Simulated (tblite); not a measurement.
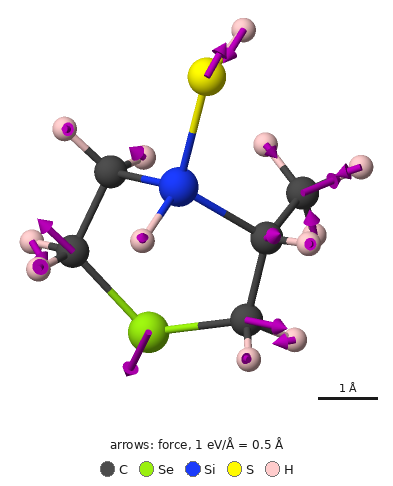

Starting geometry of C5H12SSeSi with the computed forces as purple arrows. The picture is a ball-and-stick view, seen from a free direction.

Method: GFN2-xTB geometry optimisation, gas phase (tblite 0.8.0). 

Is this structure relaxed? If not, where do the atoms go?

Answer. It isn't relaxed: the largest force vector, on the Se atom, is 2.53 eV/Å. The final displacements have little in common with the starting forces (cosine between the two patterns 0.18). The energy falls by 1.054 eV in 123 geometry steps. An H atom moves most after the best rigid fit: 1.03 Å. Largest moves by element: H 1.03 Å, Se 0.90 Å, S 0.40 Å, C 0.29 Å, Si 0.13 Å. Near-neighbour distances that change, for instance: Se–Si 3.251 → 3.506 Å, H–S 1.414 → 1.324 Å, C–Se 1.896 → 1.969 Å, C–Se 1.921 → 1.968 Å. Bond angles that change, for instance: C–Se–C 115.6° → 98.1°, Si–S–H 107.4° → 97.0°, S–Si–H 111.8° → 103.5°. Among other motions, torsion angles change about C–C by about 50°, C–Se by about 45°, C–Se by about 35°.

The GFN2-xTB geometry optimisation behind this (20 atoms in its input) took 2.3 s of wall time on one thread of Arm Neoverse N1, with a peak memory of 0.18 GiB. The host was shared, so the time is rough.
